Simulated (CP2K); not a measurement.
**AM1 run of AlBNH5 (SMILES B[NH][AlH2])**

What is the vertical electron affinity of AlBNH5 at AM1? 

Program for the calculation: CP2K 2026.2.

4 further runs of the same task are left out: 4 set aside as unsound or not needed.

## 1. The molecule

AlBNH5 has 8 atoms, charge 0, and is taken as a singlet. SMILES: `B[NH][AlH2]`. The shape comes from GFN2-xTB, which is rough for such elements, and wasn't checked as a minimum.

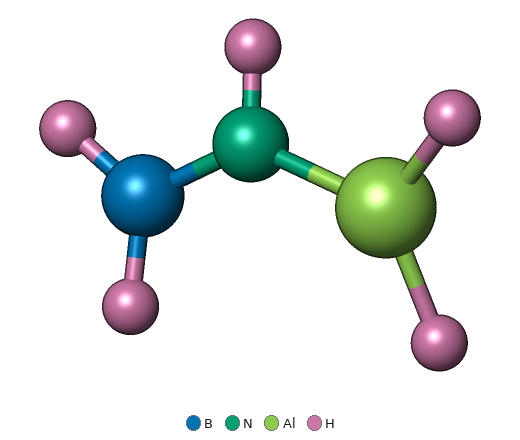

The structure, seen from a chosen angle (boron blue, nitrogen teal, aluminium green, hydrogen pink).

## 2. Energy and forces at AM1

Input file calc.py:

```python
import numpy as np
from ase import Atoms
from ase.calculators.cp2k import CP2K

atoms = Atoms(['B', 'N', 'Al', 'H', 'H', 'H', 'H', 'H'],
              positions=[(-0.818780, 1.046570, -0.702890),
                         (-0.333660, 0.187420, 0.305480),
                         (0.979030, -1.052340, 0.420150),
                         (-1.727350, 1.757990, -0.484580),
                         (-0.294800, 1.028500, -1.752190),
                         (-0.857420, 0.263900, 1.179000),
                         (2.241050, -1.088840, -0.463590),
                         (0.811930, -2.143210, 1.498630)])
atoms.set_cell([14.0, 13.9, 13.3])
atoms.center()
inp = """
&FORCE_EVAL
 METHOD QS
 &DFT
  &QS
   METHOD AM1
   EPS_DEFAULT 1.0E-10
   &SE
    &COULOMB
     CUTOFF [angstrom] 50
     RC_RANGE [angstrom] 0
    &END COULOMB
    &EXCHANGE
     CUTOFF [angstrom] 50
     RC_RANGE [angstrom] 0
    &END EXCHANGE
   &END SE
  &END QS
  &POISSON
   PERIODIC NONE
   POISSON_SOLVER ANALYTIC
  &END POISSON
  &SCF
   SCF_GUESS ATOMIC
   EPS_SCF 1.0E-07
   MAX_SCF 30
   &OT
    MINIMIZER DIIS
    PRECONDITIONER FULL_SINGLE_INVERSE
   &END OT
   &OUTER_SCF
    EPS_SCF 1.0E-07
    MAX_SCF 10
   &END OUTER_SCF
  &END SCF
  &PRINT
   &MOMENTS
    PERIODIC F
    REFERENCE COM
    MAX_MOMENT 1
   &END MOMENTS
   &MO_CUBES
    NLUMO 3
    NHOMO -1
    WRITE_CUBE F
   &END MO_CUBES
   &HIRSHFELD OFF
   &END HIRSHFELD
  &END PRINT
 &END DFT
 &SUBSYS
 &END SUBSYS
&END FORCE_EVAL
"""
calc = CP2K(command="cp2k.psmp -s", label="gas", inp=inp, basis_set=None, basis_set_file=None, potential_file=None, pseudo_potential=None, xc=None, cutoff=None, max_scf=None, charge=None, uks=False,
            force_eval_method=None, print_level="LOW", poisson_solver=None, stress_tensor=False)
atoms.calc = calc
print("E / eV:", round(atoms.get_potential_energy(), 6))
forces = atoms.get_forces()
print(np.array2string(forces, precision=5, suppress_small=True))
print("largest force / (eV/A): %.4f" % np.linalg.norm(forces, axis=1).max())
```

Command:

```console
$ OMP_NUM_THREADS=1 python calc.py
```

Output:

```text
E / eV: -395.990725
[[ 1.67547 -2.30841  2.41431]
 [ 1.14126 -0.97984 -0.03924]
 [-1.70432  1.58302 -0.34216]
 [-0.6754   0.46219  0.22821]
 [ 0.3752   0.00198 -0.80696]
 [ 0.44148 -0.08263 -1.23161]
 [-1.31242  0.18591  0.64471]
 [ 0.05872  1.13778 -0.86726]]
largest force / (eV/A): 3.7370
```

gas.out (excerpt; [...] marks lines left out):

```text
CP2K| version string:                                       CP2K version 2026.2
[...]
 GLOBAL| Method name                                                        CP2K
[...]
 GLOBAL| Run type                                                   ENERGY_FORCE
[...]
 *** WARNING in qs_kind_types.F:2264 :: Information provided in the input ***
 *** file regarding BASIS for KIND <B> will be ignored!                   ***
 *** WARNING in qs_kind_types.F:2264 :: Information provided in the input ***
 *** file regarding BASIS for KIND <N> will be ignored!                   ***
 *** WARNING in qs_kind_types.F:2264 :: Information provided in the input ***
 *** file regarding BASIS for KIND <Al> will be ignored!                  ***
 *** WARNING in qs_kind_types.F:2264 :: Information provided in the input ***
 *** file regarding BASIS for KIND <H> will be ignored!                   ***
[...]
                             - Atoms:                                          8
[...]
                             - Spherical basis functions:                     17
[...]
 Number of electrons:                                                         16
[...]
     1 OT DIIS     0.80E-01    0.0     0.40222104       -11.3932496392 -1.14E+01
[...]
    23 OT DIIS     0.80E-01    0.0     0.00000007       -14.5523920131 -1.92E-13
  *** SCF run converged in    23 steps ***
  Core-core repulsion energy [eV]:                            635.03726060942961
  Core Hamiltonian energy [eV]:                              -595.78549575269267
  Two-electron integral energy [eV]:                         -870.48497991102045
  Electronic energy [eV]:                                   -1031.02798570820278
  Total energy [eV]:                                         -395.99072509877328
  Atomic reference energy [eV]:                               395.05640414311711
  Heat of formation [kcal/mol]:                               -21.54595479533689
[...]
 SE_DIPOLE| Moment [Debye]          0.19267753       0.17849621      -0.90186597
 SE_DIPOLE| Derivative [a.u.]       0.00000000       0.00000000       0.00000000
 *** WARNING in qs_scf_post_se.F:140 :: Printing of MO cube files not ***
 *** implemented for Semi-Empirical method.                           ***
 ENERGY| Total FORCE_EVAL ( QS ) energy [hartree]            -14.552392013071637
[...]
```

Wall time 0.9 s (1 thread of Arm Neoverse V2, shared host).

## 3. The doublet anion, same level

Input file job.py:

```python
import numpy as np
from ase import Atoms
from ase.calculators.cp2k import CP2K

atoms = Atoms(['B', 'N', 'Al', 'H', 'H', 'H', 'H', 'H'],
              positions=[(-0.818780, 1.046570, -0.702890),
                         (-0.333660, 0.187420, 0.305480),
                         (0.979030, -1.052340, 0.420150),
                         (-1.727350, 1.757990, -0.484580),
                         (-0.294800, 1.028500, -1.752190),
                         (-0.857420, 0.263900, 1.179000),
                         (2.241050, -1.088840, -0.463590),
                         (0.811930, -2.143210, 1.498630)])
atoms.set_cell([14.0, 13.9, 13.3])
atoms.center()
template = """
&FORCE_EVAL
   METHOD Quickstep
   &DFT
      CHARGE -1
      MULTIPLICITY 2
      UKS T
      &QS
         METHOD AM1
         EPS_DEFAULT 1.0E-10
         &SE
            &COULOMB
               CUTOFF [angstrom] 50
               RC_RANGE [angstrom] 0
            &END COULOMB
            &EXCHANGE
               CUTOFF [angstrom] 50
               RC_RANGE [angstrom] 0
            &END EXCHANGE
         &END SE
      &END QS
      &POISSON
         PERIODIC NONE
         POISSON_SOLVER ANALYTIC
      &END POISSON
      &SCF
         SCF_GUESS ATOMIC
         EPS_SCF 1.0E-07
         MAX_SCF 50
         &OT ON
            MINIMIZER DIIS
            PRECONDITIONER FULL_SINGLE_INVERSE
         &END OT
         &OUTER_SCF
            EPS_SCF 1.0E-07
            MAX_SCF 8
         &END OUTER_SCF
      &END SCF
      &PRINT
         &MOMENTS
            PERIODIC F
            REFERENCE COM
            MAX_MOMENT 1
         &END MOMENTS
         &MO_CUBES
            NLUMO 3
            NHOMO -1
            WRITE_CUBE F
         &END MO_CUBES
         &HIRSHFELD OFF
         &END HIRSHFELD
      &END PRINT
   &END DFT
   &SUBSYS
   &END SUBSYS
&END FORCE_EVAL
"""
calc = CP2K(command="cp2k.psmp -s", label="calc", inp=template, basis_set=None, basis_set_file=None, potential_file=None, pseudo_potential=None, xc=None, cutoff=None, max_scf=None, charge=None, uks=False,
            force_eval_method=None, print_level="LOW", poisson_solver=None, stress_tensor=False)
atoms.calc = calc
print("E / eV:", round(atoms.get_potential_energy(), 6))
forces = atoms.get_forces()
print(np.array2string(forces, precision=5, suppress_small=True))
print("largest force / (eV/A): %.4f" % np.linalg.norm(forces, axis=1).max())
```

Command:

```console
$ OMP_NUM_THREADS=1 python job.py
```

Output:

```text
E / eV: -396.986532
[[ 2.37038 -3.62539  3.60381]
 [-0.44919  0.90682 -1.29544]
 [-0.88049  0.84843 -0.12988]
 [-0.75095  0.59439  0.19326]
 [ 0.27465  0.14096 -0.85633]
 [ 0.67169 -0.0936  -1.27729]
 [-1.27862  0.18052  0.68783]
 [ 0.04253  1.04787 -0.92596]]
largest force / (eV/A): 5.6347
```

calc.out (excerpt; [...] marks lines left out):

```text
CP2K| version string:                                       CP2K version 2026.2
[...]
 GLOBAL| Method name                                                        CP2K
[...]
 GLOBAL| Run type                                                   ENERGY_FORCE
[...]
 *** WARNING in qs_kind_types.F:2264 :: Information provided in the input ***
 *** file regarding BASIS for KIND <B> will be ignored!                   ***
 *** WARNING in qs_kind_types.F:2264 :: Information provided in the input ***
 *** file regarding BASIS for KIND <N> will be ignored!                   ***
 *** WARNING in qs_kind_types.F:2264 :: Information provided in the input ***
 *** file regarding BASIS for KIND <Al> will be ignored!                  ***
 *** WARNING in qs_kind_types.F:2264 :: Information provided in the input ***
 *** file regarding BASIS for KIND <H> will be ignored!                   ***
[...]
                             - Atoms:                                          8
[...]
                             - Spherical basis functions:                     17
[...]
 Number of electrons:                                                          9
[...]
     1 OT DIIS     0.80E-01    0.0     0.18538409       -11.5026694424 -1.15E+01
[...]
    25 OT DIIS     0.80E-01    0.0     0.00000008       -14.5889872375 -6.44E-12
  *** SCF run converged in    25 steps ***
  Core-core repulsion energy [eV]:                            635.03726060942961
  Core Hamiltonian energy [eV]:                              -608.30408552814094
  Two-electron integral energy [eV]:                         -847.43941375842940
  Electronic energy [eV]:                                   -1032.02379240735559
  Total energy [eV]:                                         -396.98653179792603
  Atomic reference energy [eV]:                               395.05640414311711
  Heat of formation [kcal/mol]:                               -44.50980463189565
[...]
 SE_DIPOLE| Moment [Debye]          2.43828841      -2.02320613      -0.28330058
 SE_DIPOLE| Derivative [a.u.]       0.00000000       0.00000000       0.00000000
 *** WARNING in qs_scf_post_se.F:140 :: Printing of MO cube files not ***
 *** implemented for Semi-Empirical method.                           ***
 ENERGY| Total FORCE_EVAL ( QS ) energy [hartree]            -14.588987237497873
[...]
```

Run time: 1.4 s. Hardware: 1 thread of Arm Neoverse V2, shared host.

## 4. Summary of results

At AM1:

| quantity | value |
| --- | --- |
| singlet AlBNH5: total energy | -14.55239 Eh |
| singlet AlBNH5: dipole moment | 0.94 D |
| singlet AlBNH5: heat of formation | -21.5 kcal/mol |
| doublet anion: total energy | -14.58899 Eh |
| doublet anion: heat of formation | -44.5 kcal/mol |
| vertical electron affinity (to the doublet anion) | 0.996 eV |

What this shows: At fixed nuclei the extra electron is bound by 1.00 eV (96.1 kJ/mol). A minimal valence basis can't be trusted even for the sign of an electron affinity.
